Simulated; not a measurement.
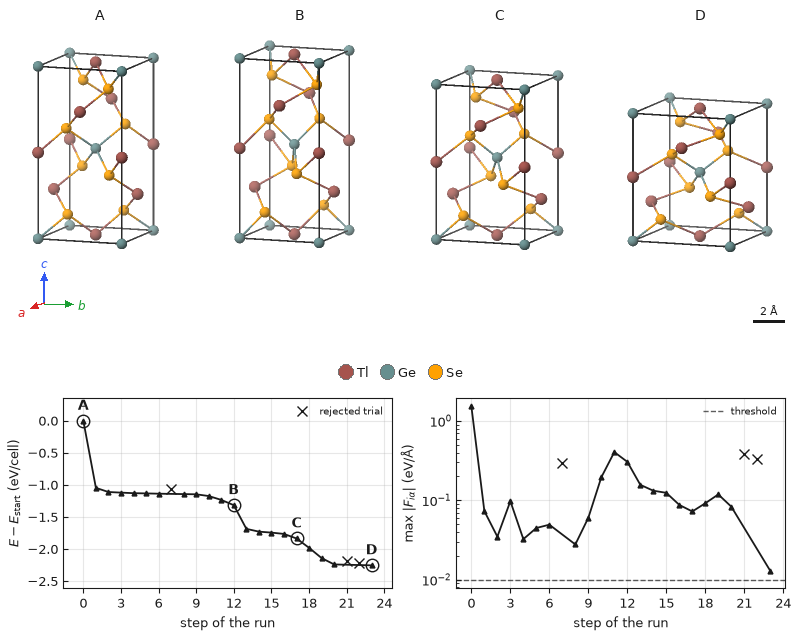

Frames of a relaxation of crystalline Tl₂GeSe₄ (built on the Al2ZnS4-82 type type), marked on the history of the run. The picture is a ball-and-stick view of the conventional cell (2 times the calculation's cell), seen slightly off an axis. Lengths and directions refer to the drawn axes.

These are results of DFT, PBEsol, plane waves, PAW, not measurements.

The input:
```yaml
crystal:
  lattice:
    - [-2.94479858, 2.94479858, 5.74837893]
    - [2.94479858, -2.94479858, 5.74837893]
    - [2.94479858, 2.94479858, -5.74837893]
  atoms:
    - { symbol: Tl, position: [0.5, 0.5, 0.0] }
    - { symbol: Tl, position: [0.25, 0.75, 0.5] }
    - { symbol: Ge, position: [0.0, 0.0, 0.0] }
    - { symbol: Se, position: [0.12785701, 0.12738674, 0.51344322] }
    - { symbol: Se, position: [0.61394352, 0.61441379, 0.48655678] }
    - { symbol: Se, position: [0.38558621, 0.87214299, 0.99952973] }
    - { symbol: Se, position: [0.87261326, 0.38605648, 0.00047027] }
kpoints:
  mp_grid: { grid: [6, 6, 6] }
hamiltonian:
  xc: pbesol
scf:
  occupations: { method: fermi_dirac, width: 0.03 }
relax:
  f_tol: 0.01
  cell: {}
  max_steps: 120
output:
  write_density: true
  write_potential: true
  elf: true
  volumetric_format: npy
```

Command:
```bash
dft run input.yaml --threads 4 --pin off --max-ram 4608MiB --backend cpu --events-out ev --progress --plain --runs-dir out
```

Describe the path.

Answer. The run was cut off at its time limit before the relaxation converged, so the last structure is only a point on the way. After 20 accepted moves (23 points after the start) the energy has fallen by 2.252 eV per cell of the calculation. The largest force component goes from 1.5 to 0.013 eV/Å. Pressure: 9.32 GPa at the start and −0.08 GPa at the end. The line search rejected the trial steps at points 7, 21, 22 of the run, counted from 0. The largest moves relative to the cell, 0.59 Å, are those of Se4, Se5, Se6 and Se7. Se6 goes along [3 −2 1]. Tl and Ge stay in place. The drawn cell changes at constant volume: a = b 5.890 → 6.844 Å (+16.2 %), c 11.497 → 8.511 Å (−26.0 %). Near-neighbour distances that change, for instance: Tl1–Se4 2.512 → 3.172 Å, Ge3–Se4 2.603 → 2.364 Å, Tl2–Se4 2.503 → 2.715 Å. Bond angles that change, for instance: Se4–Tl2–Se5 112.5° → 145.3°, Tl1–Se4–Tl2 110.3° → 86.0°, Se4–Tl1–Se5 107.6° → 130.9°. The space group stays I-4 (No. 82). From step 0 to 12: Se atoms move most (0.73 Å), volume −6.5 %, energy −1.315 eV per cell of the calculation. From step 12 to 17: Se atoms move most (0.25 Å), volume +6.9 %, energy −0.519 eV per cell of the calculation. From step 17 to 23: Se atoms move most (0.28 Å), energy −0.419 eV per cell of the calculation.

| step | E − E(0), meV/atom | largest force component, eV/Å | pressure, GPa | volume, Å³/atom | note |
| --- | --- | --- | --- | --- | --- |
| 0 | 0.00 | 1.5246 | 9.32 | 28.485 |  |
| 1 | -149.17 | 0.0732 | -1.30 | 32.005 |  |
| 2 | -158.44 | 0.0349 | -0.48 | 30.242 |  |
| 3 | -159.78 | 0.0977 | 0.30 | 28.506 |  |
| 4 | -161.03 | 0.0325 | 0.04 | 29.127 |  |
| 5 | -161.56 | 0.0449 | 0.04 | 28.970 |  |
| 6 | -162.18 | 0.0494 | 0.05 | 28.792 |  |
| 7 | -152.54 | 0.2947 | 0.88 | 27.061 | rejected |
| 8 | -163.08 | 0.0279 | -0.07 | 28.655 |  |
| 9 | -163.53 | 0.0604 | 0.00 | 28.507 |  |
| 10 | -167.41 | 0.1954 | 0.07 | 27.921 |  |
| 11 | -176.02 | 0.4057 | 0.91 | 26.951 |  |
| 12 | -187.83 | 0.3058 | 2.63 | 26.647 |  |
| 13 | -240.48 | 0.1570 | 0.54 | 28.482 |  |
| 14 | -246.70 | 0.1324 | -0.50 | 29.474 |  |
| 15 | -248.83 | 0.1245 | -0.47 | 28.977 |  |
| 16 | -251.79 | 0.0877 | -0.41 | 28.899 |  |
| 17 | -261.92 | 0.0725 | 0.31 | 28.474 |  |
| 18 | -282.69 | 0.0920 | 0.34 | 28.569 |  |
| 19 | -305.53 | 0.1188 | 0.58 | 28.581 |  |
| 20 | -319.71 | 0.0834 | -0.74 | 28.988 |  |
| 21 | -312.79 | 0.3860 | 1.52 | 27.520 | rejected |
| 22 | -316.91 | 0.3299 | 0.24 | 28.219 | rejected |
| 23 | -321.76 | 0.0130 | -0.08 | 28.474 |  |

The PBEsol relaxation behind this (7 atoms in its input) was stopped at its time limit after 5.7 min of wall time on 4 threads of Arm Neoverse V1, with a peak memory of 0.91 GiB. The host was shared with other jobs. The program was a development build.
